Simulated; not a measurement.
# alpha-Ga2S3 ferroelectric layer 3 layers, AB: dipole of the cell against applied field, fitted and tested on a withheld row

System: alpha-Ga2S3 ferroelectric layer 3 layers, AB, 9 S and 6 Ga in the cell. Cell as run: a = 3.604, b = 3.604, c = 41.868 Å, angles 90.0, 90.0, 120.0°, 15 atoms. From the study “3-layer alpha-Ga2S3 ferroelectric layer (AB) in a perpendicular field”.

Method: plane-wave DFT, PBE-D3(BJ), built-in PAW; response to a field along the normal, atoms held. The program's warnings: vacuum below Fermi and xc potential rough in thin density. There is no gap over 0.03 eV, with or without the field. Spin-orbit coupling is left out.

Computed values, one withheld:

```csv
applied field (V/Å),dipole of the cell (e·Å)
-0.1,-0.3592
0,-0.2008
0.1,?
0.2,0.1167
0.3,0.2756
```

Q: Choose a law, fit it, and give the withheld dipole of the cell (applied field = 0.1 V/Å).

**Law.** In a weak field the induced dipole is proportional to the field, so the points should lie on a straight line whose intercept is the permanent dipole. In symbols, p = c0 + c1 F, with dipole of the cell in e·Å.

**Fit.** Least squares on 4 rows: the means are 0.1 for F and -0.041925 for the value; the sums about the means are Sxx = 0.1 and Sxy = 0.15871. So c1 = Sxy/Sxx = 1.5871 and c0 = -0.041925 − c1 × 0.1 = -0.200635.

```csv
applied field (V/Å),computed,fit,computed − fit
-0.1,-0.3592,-0.35935,0.00015
0,-0.2008,-0.20064,-0.00016
0.2,0.1167,0.11679,-0.00009
0.3,0.2756,0.27549,0.00011
```

The slope, 1.59 e Å²/V, is the response of the cell; times 14.40 eV Å it is a polarisability volume α of 22.9 Å³. Over the cell's area of 11.25 Å², 4πα/A = 25.5 Å, which in a slab model is d (1 − 1/ε).

**Prediction.** At applied field = 0.1 V/Å the law predicts -0.04192 e·Å. The computed value is -0.0421 e·Å, 0.00018 below the prediction. The row lies between fitted rows, so this is an interpolation. The miss is 1.4 times the rms residual of the fit, 0.00013.

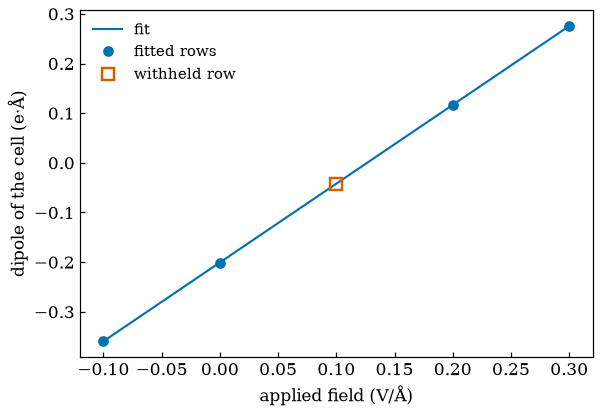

The rows, the fitted law and the withheld row.

Wall times in the study that this comes from, which may hold more runs than are used here (PBE-D3(BJ), Ga2S3, 15 atoms, k-mesh 18×18×1, cutoff 420 eV), all on 8 threads of Arm Neoverse N1, shared host:

| run | runs | wall time |
| --- | --- | --- |
| SCF, bands and DOS | 1 | 2 min |
| SCF and bands | 4 | 2.2 to 2.4 min each |

[Logs are printed without paths, hosts, clocks, repeated set-up lines and the standing remarks that a program may print on its own settings, such as how far it seeks lower states.]

[Hosts, paths, dates, database ids (printed as entryN), source tags and the programs' standing remarks are cut or masked in the printed files.]

[Maps of the electrostatic potential energy from the program leave out the sawtooth potential of an applied field or a dipole correction, so their vacuum need not be flat; planar profiles and work functions include it.]
